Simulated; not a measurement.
Molecular dynamics, with input and output: Si$_{2}$H$_{5}$F$_{3}$ (part 1 of 4)

The run: molecular dynamics of Si$_{2}$H$_{5}$F$_{3}$. Method and program: RKS PBE/def2-SVP.

It belongs to a series of runs on one base structure; here: dynamics from the highest image of the converged band. Figures and captions count atoms from 1; the log counts them from 0 in places.

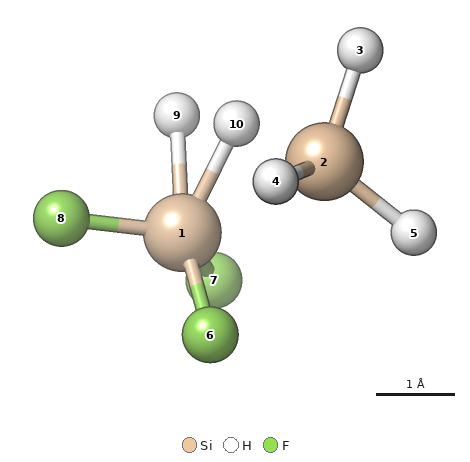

Figure 1. The input geometry (ball-and-stick view, seen at a tilt; atoms are numbered from 1 in the order of the input). Bond lengths as drawn: F–Si 1.62 to 1.65 Å and H–Si 1.50 to 1.68 Å.

### Input file
```yaml
crystal:
  periodic: [false, false, false]
  atoms:
    - { symbol: Si, position_ang: [-0.345725, 0.009335, 0.047922] }
    - { symbol: Si, position_ang: [-0.032836, 0.038105, 2.634982] }
    - { symbol: H, position_ang: [-1.192153, -0.221228, 3.565481] }
    - { symbol: H, position_ang: [1.006895, -1.025935, 2.81885] }
    - { symbol: H, position_ang: [0.498447, 1.420776, 2.866904] }
    - { symbol: F, position_ang: [1.265811, 0.336514, 0.220302] }
    - { symbol: F, position_ang: [-0.779802, 1.35849, -0.743946] }
    - { symbol: F, position_ang: [-0.233191, -1.409637, -0.730588] }
    - { symbol: H, position_ang: [-1.980536, -0.305689, 0.276855] }
    - { symbol: H, position_ang: [-1.339511, -0.190731, 1.256738] }
basis:
  gaussian: { orbitals: def2-SVP }
hamiltonian:
  xc: pbe
md:
  timestep: 0.5
  n_steps: 200
  ensemble: nve
  temperature: 300.0
  initial_velocities: maxwell_boltzmann
  seed: 8048
```

Hardware: 2 threads of Arm Neoverse V1, 24 GiB of memory available, shared host.

Run as:
```bash
dft run input.yaml --threads 2 --pin off --max-ram 3072MiB --backend cpu --events-out ev --progress --plain --runs-dir out
```

### Log
```
Engine: dft, aarch64-unknown-linux-gnu
Functional definition: PBE
  parameter kappa = 0.804
  parameter beta = 0.06672455060314922
  exchange = pbe_x(kappa = kappa, mu = beta*pi^2/3)
  correlation = pbe_c(beta = beta)
1126 factors; their error is unknown
mean field evaluation 1: about -23957.2471 eV, gradient 5.0e1 eV
mean field evaluation 2: about -23945.6188 eV, gradient 1.0e2 eV
mean field evaluation 4: about -23961.2606 eV, gradient 2.6e0 eV
mean field evaluation 8: about -23961.2833 eV, gradient 4.3e-2 eV
mean field evaluation 16: about -23961.1915 eV, gradient 1.1e-4 eV
mean field -23961.19151706 eV, -880.5575467731 hartree, gradient 1.7e-5 eV, S^2 0.000000; 0 other end points of the search recorded, 0 dependent functions left out
the calculation of the forces begins
reference -23961.19155102 eV, -880.5575480209 hartree; 30, 30 occupied and 73, 73 virtual orbitals, 1126 factors
md step     0: t =     0.00 fs  T =   300.0 K  F+E_penalty+E_count = -23961.19151706 eV  E_kin = 0.310224 eV  conserved = -23960.88129306 eV  (28 SCF iters)
these checks for a lower state are left out or cut short: starts, cluster_reference, orbital_swaps, neighbouring_geometries, increment
1126 factors; their error is unknown
mean field -23961.18852658 eV, -880.5574368750 hartree, gradient 9.7e-6 eV, S^2 0.000000; 0 other end points of the search recorded, 0 dependent functions left out
the calculation of the forces begins
reference -23961.18856052 eV, -880.5574381223 hartree; 30, 30 occupied and 73, 73 virtual orbitals, 1126 factors
md step     1: t =     0.50 fs  T =   297.1 K  F+E_penalty+E_count = -23961.18852658 eV  E_kin = 0.307244 eV  conserved = -23960.88128279 eV  (31 SCF iters)
[... from here on the SCF iterations and repeated set-up lines of each step are left out, up to the last step ...]
md step     2: t =     1.00 fs  T =   289.0 K  F+E_penalty+E_count = -23961.18004034 eV  E_kin = 0.298812 eV  conserved = -23960.88122818 eV  (32 SCF iters)
md step     3: t =     1.50 fs  T =   276.4 K  F+E_penalty+E_count = -23961.16696485 eV  E_kin = 0.285830 eV  conserved = -23960.88113455 eV  (32 SCF iters)
md step     4: t =     2.00 fs  T =   260.9 K  F+E_penalty+E_count = -23961.15080591 eV  E_kin = 0.269789 eV  conserved = -23960.88101708 eV  (32 SCF iters)
md step     5: t =     2.50 fs  T =   244.2 K  F+E_penalty+E_count = -23961.13342823 eV  E_kin = 0.252530 eV  conserved = -23960.88089812 eV  (31 SCF iters)
md step     6: t =     3.00 fs  T =   228.1 K  F+E_penalty+E_count = -23961.11670381 eV  E_kin = 0.235901 eV  conserved = -23960.88080304 eV  (31 SCF iters)
md step     7: t =     3.50 fs  T =   214.1 K  F+E_penalty+E_count = -23961.10212860 eV  E_kin = 0.221378 eV  conserved = -23960.88075109 eV  (31 SCF iters)
md step     8: t =     4.00 fs  T =   202.9 K  F+E_penalty+E_count = -23961.09052535 eV  E_kin = 0.209775 eV  conserved = -23960.88075014 eV  (32 SCF iters)
md step     9: t =     4.50 fs  T =   194.5 K  F+E_penalty+E_count = -23961.08192255 eV  E_kin = 0.201129 eV  conserved = -23960.88079401 eV  (32 SCF iters)
md step    10: t =     5.00 fs  T =   188.4 K  F+E_penalty+E_count = -23961.07564619 eV  E_kin = 0.194781 eV  conserved = -23960.88086538 eV  (32 SCF iters)
md step    11: t =     5.50 fs  T =   183.4 K  F+E_penalty+E_count = -23961.07058230 eV  E_kin = 0.189640 eV  conserved = -23960.88094231 eV  (32 SCF iters)
md step    12: t =     6.00 fs  T =   178.4 K  F+E_penalty+E_count = -23961.06551450 eV  E_kin = 0.184510 eV  conserved = -23960.88100498 eV  (32 SCF iters)
md step    13: t =     6.50 fs  T =   172.5 K  F+E_penalty+E_count = -23961.05943255 eV  E_kin = 0.178392 eV  conserved = -23960.88104057 eV  (32 SCF iters)
md step    14: t =     7.00 fs  T =   165.1 K  F+E_penalty+E_count = -23961.05173746 eV  E_kin = 0.170693 eV  conserved = -23960.88104474 eV  (32 SCF iters)
md step    15: t =     7.50 fs  T =   156.0 K  F+E_penalty+E_count = -23961.04231881 eV  E_kin = 0.161298 eV  conserved = -23960.88102079 eV  (32 SCF iters)
md step    16: t =     8.00 fs  T =   145.6 K  F+E_penalty+E_count = -23961.03151845 eV  E_kin = 0.150544 eV  conserved = -23960.88097475 eV  (32 SCF iters)
md step    17: t =     8.50 fs  T =   134.5 K  F+E_penalty+E_count = -23961.02002727 eV  E_kin = 0.139111 eV  conserved = -23960.88091651 eV  (29 SCF iters)
md step    18: t =     9.00 fs  T =   123.7 K  F+E_penalty+E_count = -23961.00874281 eV  E_kin = 0.127888 eV  conserved = -23960.88085448 eV  (32 SCF iters)
md step    19: t =     9.50 fs  T =   114.0 K  F+E_penalty+E_count = -23960.99863178 eV  E_kin = 0.117835 eV  conserved = -23960.88079692 eV  (31 SCF iters)
md step    20: t =    10.00 fs  T =   106.2 K  F+E_penalty+E_count = -23960.99060364 eV  E_kin = 0.109855 eV  conserved = -23960.88074897 eV  (31 SCF iters)
md step    21: t =    10.50 fs  T =   101.2 K  F+E_penalty+E_count = -23960.98541348 eV  E_kin = 0.104697 eV  conserved = -23960.88071635 eV  (31 SCF iters)
md step    22: t =    11.00 fs  T =    99.5 K  F+E_penalty+E_count = -23960.98358012 eV  E_kin = 0.102878 eV  conserved = -23960.88070203 eV  (31 SCF iters)
md step    23: t =    11.50 fs  T =   101.2 K  F+E_penalty+E_count = -23960.98533078 eV  E_kin = 0.104623 eV  conserved = -23960.88070828 eV  (31 SCF iters)
md step    24: t =    12.00 fs  T =   106.2 K  F+E_penalty+E_count = -23960.99056365 eV  E_kin = 0.109828 eV  conserved = -23960.88073606 eV  (33 SCF iters)
md step    25: t =    12.50 fs  T =   114.2 K  F+E_penalty+E_count = -23960.99883384 eV  E_kin = 0.118049 eV  conserved = -23960.88078459 eV  (33 SCF iters)
md step    26: t =    13.00 fs  T =   124.3 K  F+E_penalty+E_count = -23961.00936857 eV  E_kin = 0.128517 eV  conserved = -23960.88085145 eV  (32 SCF iters)
md step    27: t =    13.50 fs  T =   135.6 K  F+E_penalty+E_count = -23961.02111622 eV  E_kin = 0.140186 eV  conserved = -23960.88093062 eV  (32 SCF iters)
md step    28: t =    14.00 fs  T =   146.8 K  F+E_penalty+E_count = -23961.03284087 eV  E_kin = 0.151827 eV  conserved = -23960.88101345 eV  (32 SCF iters)
md step    29: t =    14.50 fs  T =   156.8 K  F+E_penalty+E_count = -23961.04326076 eV  E_kin = 0.162172 eV  conserved = -23960.88108890 eV  (32 SCF iters)
md step    30: t =    15.00 fs  T =   164.5 K  F+E_penalty+E_count = -23961.05122511 eV  E_kin = 0.170081 eV  conserved = -23960.88114410 eV  (32 SCF iters)
md step    31: t =    15.50 fs  T =   169.0 K  F+E_penalty+E_count = -23961.05591239 eV  E_kin = 0.174744 eV  conserved = -23960.88116798 eV  (32 SCF iters)
md step    32: t =    16.00 fs  T =   170.1 K  F+E_penalty+E_count = -23961.05700868 eV  E_kin = 0.175857 eV  conserved = -23960.88115208 eV  (32 SCF iters)
md step    33: t =    16.50 fs  T =   168.0 K  F+E_penalty+E_count = -23961.05482599 eV  E_kin = 0.173730 eV  conserved = -23960.88109561 eV  (32 SCF iters)
md step    34: t =    17.00 fs  T =   163.7 K  F+E_penalty+E_count = -23961.05030511 eV  E_kin = 0.169298 eV  conserved = -23960.88100753 eV  (32 SCF iters)
md step    35: t =    17.50 fs  T =   158.6 K  F+E_penalty+E_count = -23961.04487178 eV  E_kin = 0.163967 eV  conserved = -23960.88090481 eV  (32 SCF iters)
md step    36: t =    18.00 fs  T =   154.1 K  F+E_penalty+E_count = -23961.04015963 eV  E_kin = 0.159349 eV  conserved = -23960.88081077 eV  (29 SCF iters)
md step    37: t =    18.50 fs  T =   151.7 K  F+E_penalty+E_count = -23961.03765464 eV  E_kin = 0.156908 eV  conserved = -23960.88074660 eV  (32 SCF iters)
md step    38: t =    19.00 fs  T =   152.5 K  F+E_penalty+E_count = -23961.03837123 eV  E_kin = 0.157647 eV  conserved = -23960.88072435 eV  (32 SCF iters)
md step    39: t =    19.50 fs  T =   156.6 K  F+E_penalty+E_count = -23961.04266784 eV  E_kin = 0.161925 eV  conserved = -23960.88074260 eV  (32 SCF iters)
md step    40: t =    20.00 fs  T =   163.9 K  F+E_penalty+E_count = -23961.05026820 eV  E_kin = 0.169481 eV  conserved = -23960.88078746 eV  (31 SCF iters)
md step    41: t =    20.50 fs  T =   173.7 K  F+E_penalty+E_count = -23961.06047751 eV  E_kin = 0.179640 eV  conserved = -23960.88083733 eV  (31 SCF iters)
md step    42: t =    21.00 fs  T =   185.3 K  F+E_penalty+E_count = -23961.07251481 eV  E_kin = 0.191644 eV  conserved = -23960.88087108 eV  (31 SCF iters)
md step    43: t =    21.50 fs  T =   198.2 K  F+E_penalty+E_count = -23961.08584542 eV  E_kin = 0.204971 eV  conserved = -23960.88087398 eV  (31 SCF iters)
md step    44: t =    22.00 fs  T =   212.3 K  F+E_penalty+E_count = -23961.10041758 eV  E_kin = 0.219575 eV  conserved = -23960.88084283 eV  (31 SCF iters)
md step    45: t =    22.50 fs  T =   228.2 K  F+E_penalty+E_count = -23961.11674237 eV  E_kin = 0.235959 eV  conserved = -23960.88078386 eV  (31 SCF iters)
md step    46: t =    23.00 fs  T =   246.7 K  F+E_penalty+E_count = -23961.13581976 eV  E_kin = 0.255108 eV  conserved = -23960.88071174 eV  (31 SCF iters)
md step    47: t =    23.50 fs  T =   269.1 K  F+E_penalty+E_count = -23961.15893803 eV  E_kin = 0.278292 eV  conserved = -23960.88064639 eV  (31 SCF iters)
md step    48: t =    24.00 fs  T =   296.7 K  F+E_penalty+E_count = -23961.18740249 eV  E_kin = 0.306794 eV  conserved = -23960.88060807 eV  (31 SCF iters)
md step    49: t =    24.50 fs  T =   330.4 K  F+E_penalty+E_count = -23961.22226934 eV  E_kin = 0.341660 eV  conserved = -23960.88060902 eV  (30 SCF iters)
md step    50: t =    25.00 fs  T =   370.9 K  F+E_penalty+E_count = -23961.26419405 eV  E_kin = 0.383550 eV  conserved = -23960.88064381 eV  (29 SCF iters)
md step    51: t =    25.50 fs  T =   418.6 K  F+E_penalty+E_count = -23961.31352938 eV  E_kin = 0.432849 eV  conserved = -23960.88068080 eV  (29 SCF iters)
md step    52: t =    26.00 fs  T =   473.9 K  F+E_penalty+E_count = -23961.37076675 eV  E_kin = 0.490097 eV  conserved = -23960.88066966 eV  (29 SCF iters)
md step    53: t =    26.50 fs  T =   538.2 K  F+E_penalty+E_count = -23961.43716727 eV  E_kin = 0.556586 eV  conserved = -23960.88058111 eV  (28 SCF iters)
md step    54: t =    27.00 fs  T =   613.6 K  F+E_penalty+E_count = -23961.51498597 eV  E_kin = 0.634519 eV  conserved = -23960.88046722 eV  (28 SCF iters)
md step    55: t =    27.50 fs  T =   702.1 K  F+E_penalty+E_count = -23961.60648808 eV  E_kin = 0.726014 eV  conserved = -23960.88047403 eV  (28 SCF iters)
md step    56: t =    28.00 fs  T =   803.6 K  F+E_penalty+E_count = -23961.71172441 eV  E_kin = 0.830989 eV  conserved = -23960.88073553 eV  (27 SCF iters)
md step    57: t =    28.50 fs  T =   914.2 K  F+E_penalty+E_count = -23961.82663496 eV  E_kin = 0.945407 eV  conserved = -23960.88122759 eV  (29 SCF iters)
md step    58: t =    29.00 fs  T =  1026.8 K  F+E_penalty+E_count = -23961.94352861 eV  E_kin = 1.061776 eV  conserved = -23960.88175244 eV  (29 SCF iters)
md step    59: t =    29.50 fs  T =  1133.4 K  F+E_penalty+E_count = -23962.05407609 eV  E_kin = 1.171983 eV  conserved = -23960.88209332 eV  (29 SCF iters)
md step    60: t =    30.00 fs  T =  1228.6 K  F+E_penalty+E_count = -23962.15262588 eV  E_kin = 1.270466 eV  conserved = -23960.88215970 eV  (29 SCF iters)
md step    61: t =    30.50 fs  T =  1311.0 K  F+E_penalty+E_count = -23962.23770261 eV  E_kin = 1.355701 eV  conserved = -23960.88200198 eV  (29 SCF iters)
md step    62: t =    31.00 fs  T =  1382.5 K  F+E_penalty+E_count = -23962.31136446 eV  E_kin = 1.429628 eV  conserved = -23960.88173664 eV  (29 SCF iters)
md step    63: t =    31.50 fs  T =  1446.6 K  F+E_penalty+E_count = -23962.37742506 eV  E_kin = 1.495940 eV  conserved = -23960.88148489 eV  (29 SCF iters)
md step    64: t =    32.00 fs  T =  1506.9 K  F+E_penalty+E_count = -23962.43955733 eV  E_kin = 1.558222 eV  conserved = -23960.88133532 eV  (29 SCF iters)
md step    65: t =    32.50 fs  T =  1565.2 K  F+E_penalty+E_count = -23962.49984998 eV  E_kin = 1.618512 eV  conserved = -23960.88133843 eV  (29 SCF iters)
md step    66: t =    33.00 fs  T =  1621.3 K  F+E_penalty+E_count = -23962.55803073 eV  E_kin = 1.676541 eV  conserved = -23960.88148948 eV  (29 SCF iters)
md step    67: t =    33.50 fs  T =  1672.9 K  F+E_penalty+E_count = -23962.61161478 eV  E_kin = 1.729909 eV  conserved = -23960.88170585 eV  (29 SCF iters)
md step    68: t =    34.00 fs  T =  1717.0 K  F+E_penalty+E_count = -23962.65729620 eV  E_kin = 1.775476 eV  conserved = -23960.88182021 eV  (29 SCF iters)
md step    69: t =    34.50 fs  T =  1752.2 K  F+E_penalty+E_count = -23962.69355203 eV  E_kin = 1.811900 eV  conserved = -23960.88165243 eV  (29 SCF iters)
md step    70: t =    35.00 fs  T =  1781.3 K  F+E_penalty+E_count = -23962.72322049 eV  E_kin = 1.842033 eV  conserved = -23960.88118741 eV  (29 SCF iters)
md step    71: t =    35.50 fs  T =  1811.0 K  F+E_penalty+E_count = -23962.75342206 eV  E_kin = 1.872707 eV  conserved = -23960.88071492 eV  (29 SCF iters)
md step    72: t =    36.00 fs  T =  1847.5 K  F+E_penalty+E_count = -23962.79109477 eV  E_kin = 1.910448 eV  conserved = -23960.88064657 eV  (29 SCF iters)
md step    73: t =    36.50 fs  T =  1891.5 K  F+E_penalty+E_count = -23962.83704200 eV  E_kin = 1.955967 eV  conserved = -23960.88107461 eV  (29 SCF iters)
md step    74: t =    37.00 fs  T =  1937.0 K  F+E_penalty+E_count = -23962.88465603 eV  E_kin = 2.003012 eV  conserved = -23960.88164420 eV  (29 SCF iters)
md step    75: t =    37.50 fs  T =  1975.8 K  F+E_penalty+E_count = -23962.92505217 eV  E_kin = 2.043118 eV  conserved = -23960.88193442 eV  (27 SCF iters)
md step    76: t =    38.00 fs  T =  2003.3 K  F+E_penalty+E_count = -23962.95336790 eV  E_kin = 2.071554 eV  conserved = -23960.88181425 eV  (29 SCF iters)
md step    77: t =    38.50 fs  T =  2020.7 K  F+E_penalty+E_count = -23962.97099944 eV  E_kin = 2.089572 eV  conserved = -23960.88142736 eV  (29 SCF iters)
md step    78: t =    39.00 fs  T =  2033.3 K  F+E_penalty+E_count = -23962.98363503 eV  E_kin = 2.102634 eV  conserved = -23960.88100056 eV  (29 SCF iters)
md step    79: t =    39.50 fs  T =  2047.3 K  F+E_penalty+E_count = -23962.99779651 eV  E_kin = 2.117087 eV  conserved = -23960.88070903 eV  (30 SCF iters)
md step    80: t =    40.00 fs  T =  2066.9 K  F+E_penalty+E_count = -23963.01800338 eV  E_kin = 2.137359 eV  conserved = -23960.88064456 eV  (29 SCF iters)
md step    81: t =    40.50 fs  T =  2093.1 K  F+E_penalty+E_count = -23963.04524139 eV  E_kin = 2.164423 eV  conserved = -23960.88081823 eV  (29 SCF iters)
md step    82: t =    41.00 fs  T =  2123.3 K  F+E_penalty+E_count = -23963.07677419 eV  E_kin = 2.195614 eV  conserved = -23960.88116041 eV  (29 SCF iters)
md step    83: t =    41.50 fs  T =  2152.5 K  F+E_penalty+E_count = -23963.10732658 eV  E_kin = 2.225816 eV  conserved = -23960.88151092 eV  (30 SCF iters)
md step    84: t =    42.00 fs  T =  2175.9 K  F+E_penalty+E_count = -23963.13169208 eV  E_kin = 2.250048 eV  conserved = -23960.88164426 eV  (30 SCF iters)
md step    85: t =    42.50 fs  T =  2192.1 K  F+E_penalty+E_count = -23963.14818066 eV  E_kin = 2.266782 eV  conserved = -23960.88139908 eV  (29 SCF iters)
md step    86: t =    43.00 fs  T =  2204.8 K  F+E_penalty+E_count = -23963.16083125 eV  E_kin = 2.279945 eV  conserved = -23960.88088659 eV  (28 SCF iters)
md step    87: t =    43.50 fs  T =  2221.2 K  F+E_penalty+E_count = -23963.17745862 eV  E_kin = 2.296930 eV  conserved = -23960.88052854 eV  (29 SCF iters)
md step    88: t =    44.00 fs  T =  2246.1 K  F+E_penalty+E_count = -23963.20335385 eV  E_kin = 2.322657 eV  conserved = -23960.88069678 eV  (30 SCF iters)
md step    89: t =    44.50 fs  T =  2277.1 K  F+E_penalty+E_count = -23963.23596659 eV  E_kin = 2.354681 eV  conserved = -23960.88128561 eV  (30 SCF iters)
md step    90: t =    45.00 fs  T =  2306.0 K  F+E_penalty+E_count = -23963.26641035 eV  E_kin = 2.384579 eV  conserved = -23960.88183180 eV  (29 SCF iters)
md step    91: t =    45.50 fs  T =  2325.0 K  F+E_penalty+E_count = -23963.28619716 eV  E_kin = 2.404201 eV  conserved = -23960.88199603 eV  (29 SCF iters)
md step    92: t =    46.00 fs  T =  2331.3 K  F+E_penalty+E_count = -23963.29247787 eV  E_kin = 2.410703 eV  conserved = -23960.88177519 eV  (29 SCF iters)
md step    93: t =    46.50 fs  T =  2327.7 K  F+E_penalty+E_count = -23963.28838580 eV  E_kin = 2.407016 eV  conserved = -23960.88136977 eV  (30 SCF iters)
md step    94: t =    47.00 fs  T =  2320.1 K  F+E_penalty+E_count = -23963.28013980 eV  E_kin = 2.399152 eV  conserved = -23960.88098794 eV  (27 SCF iters)
md step    95: t =    47.50 fs  T =  2314.1 K  F+E_penalty+E_count = -23963.27375555 eV  E_kin = 2.392991 eV  conserved = -23960.88076470 eV  (30 SCF iters)
md step    96: t =    48.00 fs  T =  2313.2 K  F+E_penalty+E_count = -23963.27278752 eV  E_kin = 2.392028 eV  conserved = -23960.88075975 eV  (30 SCF iters)
md step    97: t =    48.50 fs  T =  2317.4 K  F+E_penalty+E_count = -23963.27732025 eV  E_kin = 2.396355 eV  conserved = -23960.88096504 eV  (28 SCF iters)
md step    98: t =    49.00 fs  T =  2323.7 K  F+E_penalty+E_count = -23963.28416899 eV  E_kin = 2.402883 eV  conserved = -23960.88128588 eV  (28 SCF iters)
md step    99: t =    49.50 fs  T =  2327.6 K  F+E_penalty+E_count = -23963.28846025 eV  E_kin = 2.406920 eV  conserved = -23960.88154043 eV  (29 SCF iters)
md step   100: t =    50.00 fs  T =  2325.8 K  F+E_penalty+E_count = -23963.28653911 eV  E_kin = 2.405024 eV  conserved = -23960.88151542 eV  (29 SCF iters)
md step   101: t =    50.50 fs  T =  2319.0 K  F+E_penalty+E_count = -23963.27912298 eV  E_kin = 2.397980 eV  conserved = -23960.88114288 eV  (27 SCF iters)
md step   102: t =    51.00 fs  T =  2312.6 K  F+E_penalty+E_count = -23963.27204194 eV  E_kin = 2.391368 eV  conserved = -23960.88067431 eV  (28 SCF iters)
md step   103: t =    51.50 fs  T =  2312.9 K  F+E_penalty+E_count = -23963.27228992 eV  E_kin = 2.391738 eV  conserved = -23960.88055204 eV  (27 SCF iters)
md step   104: t =    52.00 fs  T =  2321.5 K  F+E_penalty+E_count = -23963.28157957 eV  E_kin = 2.400631 eV  conserved = -23960.88094828 eV  (27 SCF iters)
md step   105: t =    52.50 fs  T =  2332.9 K  F+E_penalty+E_count = -23963.29390737 eV  E_kin = 2.412363 eV  conserved = -23960.88154455 eV  (28 SCF iters)
md step   106: t =    53.00 fs  T =  2338.6 K  F+E_penalty+E_count = -23963.30014282 eV  E_kin = 2.418259 eV  conserved = -23960.88188340 eV  (29 SCF iters)
```

Timing: the PBE/def2-SVP dynamics run behind this (10 atoms in its input) needed 5.8 min of wall time on 2 threads of Arm Neoverse V1. The machine was shared, so the time is rough. The program was a development build.
